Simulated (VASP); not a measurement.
**GaAs (F-43m): a series in biaxial strain in the (001) plane**

Strain engineering needs slopes: what does biaxial strain in the (001) plane do to the lattice and the band edges of GaAs?

Main program and level: VASP 6.6.1; LDA; plane waves and PAW (Ga_d, As), in the first sound run; inputs show where later runs differ.

## Step 1: The structure

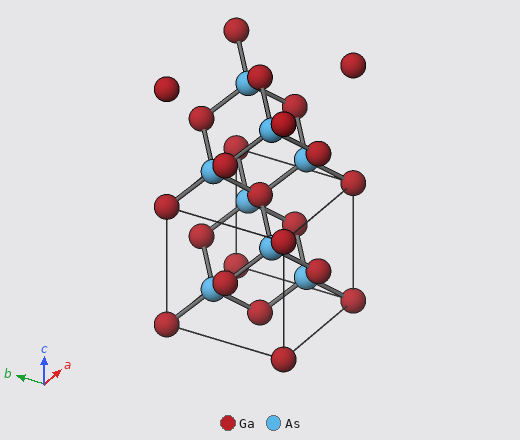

The starting structure, seen from a free direction (gallium red, arsenic blue). 1×1×2 cells are drawn. This picture shows the conventional cell, with its axes. Bonds to atoms that aren't drawn are left out. Some periodic images of atoms are drawn too.

Coordinates:

```
Ga As
1.0
     0.00000    2.82650    2.82650
     2.82650    0.00000    2.82650
     2.82650    2.82650    0.00000
Ga As
1 1
Cartesian
  0.0000 0.0000 0.0000
  1.4132 1.4132 1.4132
```

## Step 2: Relax the crystal, LDA

The series starts from the cell that this level prefers, so that zero strain is near zero stress.

This step took 2 runs in a row; the last is shown.

Level: LDA; plane waves and PAW (Ga_d, As).

INCAR reads:

```
SYSTEM = GaAs
PREC = Accurate
ENCUT = 450
EDIFF = 1E-07
NELM = 120
ISMEAR = 0
SIGMA = 0.02
LREAL = .FALSE.
ALGO = Normal
GGA = CA
NBANDS = 15
LORBIT = 11
LWAVE = .FALSE.
LCHARG = .FALSE.
KPAR = 16
IBRION = 2
NSW = 40
ISIF = 3
EDIFFG = -0.005
POTIM = 0.4
```

POSCAR reads:

```
GaAs
1.0
    0.0000000000      2.8045104135      2.8045104135
    2.8045104135      0.0000000000      2.8045104135
    2.8045104135      2.8045104135      0.0000000000
Ga As
1 1
Direct
    0.0000000000      0.0000000000      0.0000000000
    0.2500000000      0.2500000000      0.2500000000
```

KPOINTS reads:

```
Automatic mesh
0
Gamma
9 9 9
0 0 0
```

Potentials, in the order of the species: Ga_d and As (LDA family, release 64).

Command:

```bash
$ mpirun -np 16 vasp_std
```

Output:

```text
[banner, memory and clock lines left out]
running   16 mpi-ranks, on    1 nodes
[...]
|                                                                             |
|           W    W    AA    RRRRR   N    N  II  N    N   GGGG   !!!           |
|           W    W   A  A   R    R  NN   N  II  NN   N  G    G  !!!           |
|           W    W  A    A  R    R  N N  N  II  N N  N  G       !!!           |
|           W WW W  AAAAAA  RRRRR   N  N N  II  N  N N  G  GGG   !            |
|           WW  WW  A    A  R   R   N   NN  II  N   NN  G    G                |
|           W    W  A    A  R    R  N    N  II  N    N   GGGG   !!!           |
|                                                                             |
|     For optimal performance we recommend to set                             |
|       NCORE = 2 up to number-of-cores-per-socket                            |
|     NCORE specifies how many cores store one orbital (NPAR=cpu/NCORE).      |
|     This setting can greatly improve the performance of VASP for DFT.       |
[...]
|     Unfortunately you need to use the default for GW and RPA                |
|     calculations (for HF NCORE is supported but not extensively tested      |
|     yet).                                                                   |
|                                                                             |

 LDA part: xc-table for (Slater(with rela. corr.)+CA(PZ))
 , standard interpolation
 POSCAR, INCAR and KPOINTS ok, starting setup
[...]
entering main loop
       N       E                     dE             d eps       ncg     rms          rms(c)
DAV:   1     0.761070724722E+02    0.76107E+02   -0.84383E+03  1082   0.154E+03
DAV:   2    -0.376930621025E+01   -0.79876E+02   -0.76840E+02  1190   0.295E+02
DAV:   3    -0.977836291825E+01   -0.60091E+01   -0.59869E+01  1260   0.662E+01
DAV:   4    -0.987247978688E+01   -0.94117E-01   -0.94097E-01  1279   0.920E+00
[...]
DAV:  11    -0.963942028536E+01   -0.48185E-05   -0.65580E-06  1218   0.396E-02    0.241E-03
DAV:  12    -0.963942017737E+01    0.10799E-06   -0.45001E-07  1295   0.954E-03    0.191E-03
DAV:  13    -0.963942017815E+01   -0.78398E-09   -0.67320E-08   875   0.215E-03
   1 F= -.96394202E+01 E0= -.96394202E+01  d E =-.963942E+01
[...]
reached required accuracy - stopping structural energy minimisation
```

Wall time 7.4 s (16 MPI ranks of AMD EPYC 7R13 (Zen 3), shared host); peak memory 2.2 GiB.

The logs omit lines about the potential files and the build; timing stands in the text.

From OUTCAR (step 2):

```text
  Total       -0.0019192     -0.0019192     -0.0019192      0.0000000      0.0000000      0.0000000
  in kB       -0.0697011     -0.0697011     -0.0697011      0.0000000      0.0000000      0.0000000
  external PRESSURE =      -0.0697011 kB  Pullay stress =       0.0000000 kB

 POSITION                                       TOTAL-FORCE (eV/Angst)
 -----------------------------------------------------------------------------------
      0.00000      0.00000      0.00000         0.000000      0.000000      0.000000
      1.40226      1.40226      1.40226        -0.000000     -0.000000     -0.000000
 -----------------------------------------------------------------------------------
    total drift:                                0.000001      0.000001      0.000001

  FREE ENERGIE OF THE ION-ELECTRON SYSTEM (eV)
  ---------------------------------------------------
  free  energy   TOTEN  =        -9.6394201782 eV

  energy  without entropy=       -9.6394201782  energy(sigma->0) =       -9.63942018

 reached required accuracy - stopping structural energy minimisation

[... 3 further parts left out ...]
[key lines of the parts left out:]
E-fermi :   4.1426
```

This run gave:

- energy(sigma→0) of the program: -9.6394 eV
- stress, compression positive: xx, yy, zz -0.01, -0.01, -0.01 GPa
- volume: 44.117 Å³
- ionic steps: 1

## Step 3: Strain along the normal, LDA

One member in full: the plane is strained by 2 %, and the strain along the normal is moved by secant steps until the normal stress is under 0.012 GPa or five steps are spent; the atoms relax at each step.

This step took 3 runs, each at a new trial strain with the atoms of the one before; the last is shown.

Level: LDA; plane waves and PAW (Ga_d, As); cell typed or built by script.

INCAR: that of step 2 with these lines changed.

```diff
@@ -14,7 +14,7 @@
 LCHARG = .FALSE.
-KPAR = 16
-IBRION = 2
-NSW = 40
-ISIF = 3
-EDIFFG = -0.005
-POTIM = 0.4
+KPAR = 4
+IBRION = 1
+NSW = 25
+ISIF = 2
+EDIFFG = -0.004
+POTIM = 0.3
```

POSCAR reads:

```
GaAs
1.0
    0.0000000000      2.8606006220      2.7523830080
    2.8606006220      0.0000000000      2.7523830080
    2.8606006220      2.8606006220      0.0000000000
Ga As
1 1
Direct
    0.0000000000      0.0000000000      0.0000000000
    0.2500000000      0.2500000000      0.2500000000
```

KPOINTS is that of step 2.

Command:

```bash
$ mpirun -np 4 vasp_std
```

Output:

```text
[banner, memory and clock lines left out]
running    4 mpi-ranks, on    1 nodes
[...]
LDA part: xc-table for (Slater(with rela. corr.)+CA(PZ))
 , standard interpolation
 POSCAR, INCAR and KPOINTS ok, starting setup
[...]
entering main loop
       N       E                     dE             d eps       ncg     rms          rms(c)
DAV:   1     0.751363784033E+02    0.75136E+02   -0.84724E+03  2322   0.153E+03
DAV:   2    -0.405976632653E+01   -0.79196E+02   -0.75868E+02  2565   0.290E+02
DAV:   3    -0.976610345183E+01   -0.57063E+01   -0.56891E+01  2768   0.650E+01
DAV:   4    -0.985294154379E+01   -0.86838E-01   -0.86823E-01  2805   0.896E+00
[...]
DAV:  11    -0.962709151921E+01   -0.48332E-05   -0.65158E-06  2628   0.400E-02    0.220E-03
DAV:  12    -0.962709141200E+01    0.10721E-06   -0.44061E-07  2754   0.933E-03    0.182E-03
DAV:  13    -0.962709141293E+01   -0.93405E-09   -0.69687E-08  1867   0.212E-03
   1 F= -.96270914E+01 E0= -.96270914E+01  d E =-.962709E+01
 BRION: g(F)=  0.121E-45 g(S)=  0.000E+00
 reached required accuracy - stopping structural energy minimisation
```

Elapsed: 30 s, on 4 MPI ranks; peak memory 0.56 GiB.

Parts of OUTCAR (step 3):

```text
  Total       -0.6369791     -0.6369791     -0.0000186      0.0000000      0.0000000     -0.0000000
  in kB      -22.6559603    -22.6559603     -0.0006617      0.0000000      0.0000000     -0.0000000
  external PRESSURE =     -15.1041941 kB  Pullay stress =       0.0000000 kB

 POSITION                                       TOTAL-FORCE (eV/Angst)
 -----------------------------------------------------------------------------------
      0.00000      0.00000      0.00000        -0.000000     -0.000000      0.000000
      1.43030      1.43030      1.37619         0.000000      0.000000     -0.000000
 -----------------------------------------------------------------------------------
    total drift:                                0.000001      0.000001     -0.000001

  FREE ENERGIE OF THE ION-ELECTRON SYSTEM (eV)
  ---------------------------------------------------
  free  energy   TOTEN  =        -9.6270914129 eV

  energy  without entropy=       -9.6270914129  energy(sigma->0) =       -9.62709141

[... 1 part as in an earlier step ...]

[... 3 further parts left out ...]
[key lines of the parts left out:]
E-fermi :   4.0853
```

Read from the output:

```
energy(sigma→0) of the program : -9.6271 eV
stress, compression positive   : xx, yy, zz -2.27, -2.27, 0.00 GPa
ionic steps                    : 1
```

## Step 4: Band edges, HSE06

Short lines in KPOINTS_OPT sample the zone centre along and across the axis, for masses, and the other valleys.

Level: HSE06; plane waves and PAW (Ga_d, As); cell typed or built by script.

INCAR reads:

```
SYSTEM = GaAs
PREC = Accurate
ENCUT = 450
EDIFF = 1E-06
NELM = 100
ISMEAR = 0
SIGMA = 0.02
LREAL = .FALSE.
ALGO = Normal
LHFCALC = .TRUE.
AEXX = 0.25
GGA = PE
HFSCREEN = 0.2
LASPH = .TRUE.
NBANDS = 14
PRECFOCK = Fast
LWAVE = .FALSE.
LCHARG = .FALSE.
KPAR = 4
```

POSCAR is that of step 3.

KPOINTS reads:

```
Automatic mesh
0
Gamma
5 5 5
0 0 0
```

KPOINTS_OPT reads:

```
Line mode
6
Line-mode
Reciprocal
  0.00000000   0.00000000   0.00000000
  0.02190277   0.02190277   0.00000000

  0.00000000   0.00000000   0.00000000
  0.00000000  -0.02276394  -0.02276394

  0.31000000   0.31000000   0.00000000
  0.50000000   0.50000000   0.00000000

  0.00000000   0.31000000   0.31000000
  0.00000000   0.50000000   0.50000000

  0.45000000   0.45000000   0.45000000
  0.50000000   0.50000000   0.50000000

  0.45000000   0.00000000   0.00000000
  0.50000000   0.00000000   0.00000000

  0.42500000   0.42500000   0.00000000
  0.42500000   0.44776394   0.02276394

  0.50000000   0.50000000   0.50000000
  0.48390347   0.51609653   0.50000000
```

Command:

```bash
$ mpirun -np 4 vasp_std
```

Output:

```text
[banner, memory and clock lines left out]
running    4 mpi-ranks, on    1 nodes
[...]
|                                                                             |
|               ----> ADVICE to this user running VASP <----                  |
|                                                                             |
|     You enforced a specific xc type in the INCAR file but a different       |
|     [... a line on the potential file left out ...]
|     I HOPE YOU KNOW WHAT YOU ARE DOING!                                     |
|                                                                             |

 LDA part: xc-table for (Slater+PW92), standard interpolation
 found WAVECAR, reading the header
 POSCAR, INCAR and KPOINTS ok, starting setup
[...]
reading WAVECAR
 the WAVECAR file was read successfully
 initial charge from wavefunction
 entering main loop
       N       E                     dE             d eps       ncg     rms          rms(c)
DAV:   1    -0.985647333799E+01   -0.98565E+01   -0.13411E+00   746   0.225E+01    0.244E+00
DAV:   2    -0.984959228153E+01    0.68811E-02   -0.76770E-02   644   0.452E+00    0.174E+00
DAV:   3    -0.984551118011E+01    0.40811E-02   -0.10309E-02   684   0.182E+00    0.102E+00
DAV:   4    -0.984458932549E+01    0.92185E-03   -0.16082E-03   632   0.467E-01    0.570E-01
[...]
DAV:   8    -0.984425120135E+01    0.72725E-05   -0.34242E-06   606   0.153E-02    0.540E-02
DAV:   9    -0.984424891973E+01    0.22816E-05   -0.12735E-06   502   0.805E-03    0.289E-02
DAV:  10    -0.984424840049E+01    0.51925E-06   -0.50202E-07   348   0.520E-03
   1 F= -.98442484E+01 E0= -.98442484E+01  d E =-.154976E-13
 Start KPOINTS_OPT (optional k-point list driver)
k-point batch [1-18\48]
       N       E                     dE             ncg
DAV:   1    -0.554953065069E+03   -0.41490E+04      520
DAV:   2    -0.239657344796E+04   -0.18416E+04      528
DAV:   3    -0.256290044989E+04   -0.16633E+03      624
DAV:   4    -0.257039247913E+04   -0.74920E+01      572
DAV:   5    -0.257049194357E+04   -0.99464E-01      620
DAV:   6    -0.257049492365E+04   -0.29801E-02      718
DAV:   7    -0.257049496413E+04   -0.40481E-04      552
DAV:   8    -0.257049496449E+04   -0.35649E-06      432
[...]
k-point batch [37-48\48]
       N       E                     dE             ncg
DAV:   1     0.233850169291E+04   -0.72663E+04      344
DAV:   2     0.112259477812E+04   -0.12159E+04      354
DAV:   3     0.103114557062E+04   -0.91449E+02      438
DAV:   4     0.102909732556E+04   -0.20482E+01      428
DAV:   5     0.102906825226E+04   -0.29073E-01      450
DAV:   6     0.102906743262E+04   -0.81963E-03      510
DAV:   7     0.102906741879E+04   -0.13832E-04      390
DAV:   8     0.102906741844E+04   -0.35393E-06      326
```

Elapsed: 14 min, on 4 MPI ranks; peak memory 1 GiB; 55 min of CPU time.

OUTCAR, selected parts (step 4):

```text
  LATTYP: Found a body centered tetragonal cell.
 ALAT       =     4.0455001962
 C/A-ratio  =     1.3607133232

 Subroutine GETGRP returns: Found  8 space group operations
 (whereof  8 operations were pure point group operations)

The static configuration has the point symmetry D_2d.

 Found     18 irreducible k-points:

   k-points           NKPTS =     18   k-points in BZ     NKDIM =    125   number of bands    NBANDS=     14

   dimension x,y,z NGX =    28 NGY =   28 NGZ =   28
   dimension x,y,z NGXF=    56 NGYF=   56 NGZF=   56

   ENCUT  =  450.0 eV  33.07 Ry    5.75 a.u.   6.87  6.87  7.00*2*pi/ulx,y,z

   NELECT =      18.0000    total number of electrons

  exchange ACFDT corr.  =         0.00000000  see jH, gK, PRB 81, 115126

 E-fermi :   3.9290

 k-point     1 :       0.0000    0.0000    0.0000
  band No.  band energies     occupation
    ...
      5     -13.7223      2.00000
      6     -10.2893      2.00000
      7       3.6145      2.00000
      8       3.6145      2.00000
      9       3.8342      2.00000
     10       5.1334      0.00000
     11       8.1998      0.00000
     12       8.3030      0.00000
     13       8.3030      0.00000
     14      12.3013      0.00000

 k-point     2 :       0.2000    0.0000    0.0000
  band No.  band energies     occupation
    ...
      5     -13.7220      2.00000
      6      -9.7992      2.00000
      7       0.2436      2.00000
      8       3.0484      2.00000
      9       3.2709      2.00000
     10       6.1158      0.00000
     11       8.9824      0.00000
     12       8.9911      0.00000
     13       9.8192      0.00000
     14      13.4498      0.00000

 POSITION                                       TOTAL-FORCE (eV/Angst)
 -----------------------------------------------------------------------------------
      0.00000      0.00000      0.00000        -0.000000     -0.000000      0.000000
      1.43030      1.43030      1.37619         0.000000      0.000000     -0.000000
 -----------------------------------------------------------------------------------
    total drift:                                0.000004      0.000005     -0.000000

  FREE ENERGIE OF THE ION-ELECTRON SYSTEM (eV)
  ---------------------------------------------------
  free  energy   TOTEN  =        -9.8442484005 eV

  energy  without entropy=       -9.8442484005  energy(sigma->0) =       -9.84424840

[... 1 part as in an earlier step ...]

[... 7 further parts left out ...]
```

Numbers from this step:

| Item | Value |
| --- | --- |
| energy(sigma→0) of the program | -9.8442 eV |

## Step 5: Band edges, LDA

Short lines in KPOINTS_OPT sample the zone centre along and across the axis, for masses, and the other valleys.

Level: LDA; plane waves and PAW (Ga_d, As); cell typed or built by script.

INCAR reads:

```
SYSTEM = GaAs
PREC = Accurate
ENCUT = 450
EDIFF = 1E-06
NELM = 100
ISMEAR = 0
SIGMA = 0.02
LREAL = .FALSE.
ALGO = Normal
GGA = CA
NBANDS = 14
LWAVE = .FALSE.
LCHARG = .FALSE.
KPAR = 4
```

POSCAR is that of step 4.

KPOINTS reads:

```
Automatic mesh
0
Gamma
7 7 7
0 0 0
```

KPOINTS_OPT is that of step 4.

Command:

```bash
$ mpirun -np 4 vasp_std
```

Output:

```text
[... set-up lines as in an earlier step ...]
 entering main loop
       N       E                     dE             d eps       ncg     rms          rms(c)
DAV:   1     0.748001695409E+02    0.74800E+02   -0.85713E+03  1166   0.161E+03
DAV:   2    -0.406556861559E+01   -0.78866E+02   -0.75391E+02  1276   0.297E+02
DAV:   3    -0.975751962563E+01   -0.56920E+01   -0.56705E+01  1396   0.684E+01
DAV:   4    -0.984603535952E+01   -0.88516E-01   -0.88501E-01  1304   0.960E+00
[...]
DAV:  10    -0.961764548493E+01   -0.50327E-05   -0.38656E-05  1708   0.669E-02    0.232E-02
DAV:  11    -0.961765040007E+01   -0.49151E-05   -0.63686E-06  1276   0.403E-02    0.199E-03
DAV:  12    -0.961765030025E+01    0.99819E-07   -0.34662E-07   794   0.840E-03
   1 F= -.96176503E+01 E0= -.96176503E+01  d E =-.190624E-12
 Start KPOINTS_OPT (optional k-point list driver)
k-point batch [1-40\48]
       N       E                     dE             ncg
DAV:   1    -0.119101054343E+04   -0.16788E+05     1136
DAV:   2    -0.444269382004E+04   -0.32517E+04     1192
DAV:   3    -0.469441427434E+04   -0.25172E+03     1426
DAV:   4    -0.469902149475E+04   -0.46072E+01     1304
DAV:   5    -0.469909612394E+04   -0.74629E-01     1386
DAV:   6    -0.469909891385E+04   -0.27899E-02     1550
DAV:   7    -0.469909893889E+04   -0.25040E-04     1310
DAV:   8    -0.469909893964E+04   -0.74667E-06      940
k-point batch [41-48\48]
       N       E                     dE             ncg
DAV:   1     0.155101834205E+05   -0.48897E+04      232
DAV:   2     0.148809790927E+05   -0.62920E+03      224
DAV:   3     0.148329311572E+05   -0.48048E+02      290
DAV:   4     0.148321886486E+05   -0.74251E+00      274
DAV:   5     0.148321744473E+05   -0.14201E-01      284
DAV:   6     0.148321737764E+05   -0.67092E-03      338
DAV:   7     0.148321737723E+05   -0.40191E-05      284
DAV:   8     0.148321737722E+05   -0.13364E-06      232
```

The job ended after 18 s (4 MPI ranks; peak memory 0.52 GiB).

Parts of OUTCAR (step 5):

```text
  Total       -0.6478222     -0.6478222     -0.0062011      0.0000000      0.0000000      0.0000000
  in kB      -23.0416242    -23.0416242     -0.2205593      0.0000000      0.0000000      0.0000000
  external PRESSURE =     -15.4346026 kB  Pullay stress =       0.0000000 kB

 POSITION                                       TOTAL-FORCE (eV/Angst)
 -----------------------------------------------------------------------------------
      0.00000      0.00000      0.00000         0.000000      0.000000      0.000000
      1.43030      1.43030      1.37619        -0.000000     -0.000000      0.000000
 -----------------------------------------------------------------------------------
    total drift:                                0.000001      0.000001     -0.000001

  FREE ENERGIE OF THE ION-ELECTRON SYSTEM (eV)
  ---------------------------------------------------
  free  energy   TOTEN  =        -9.6176503003 eV

  energy  without entropy=       -9.6176503003  energy(sigma->0) =       -9.61765030

[... 1 part as in an earlier step ...]

[... 2 further parts left out ...]
[key lines of the parts left out:]
E-fermi :   4.0879
```

This run gave:

* energy(sigma→0) of the program: -9.6177 eV
* stress, compression positive: xx, yy, zz -2.30, -2.30, -0.02 GPa

The run ends at a pressure of -1.54 GPa.

[end of part 1 of 2]

[Lines on the potential files, build, host, timing and source positions are cut from VASP's logs without a mark.]

[Logs are printed without paths, hosts, clocks, repeated set-up lines and the standing remarks that a program may print on its own settings, such as how far it seeks lower states.]

[Hosts, paths, dates, database ids (printed as entryN), source tags and the programs' standing remarks are cut or masked in the printed files.]

[In band tables of VASP the shares of atoms and orbitals are scaled to a sum of 1 inside the atoms' spheres.]
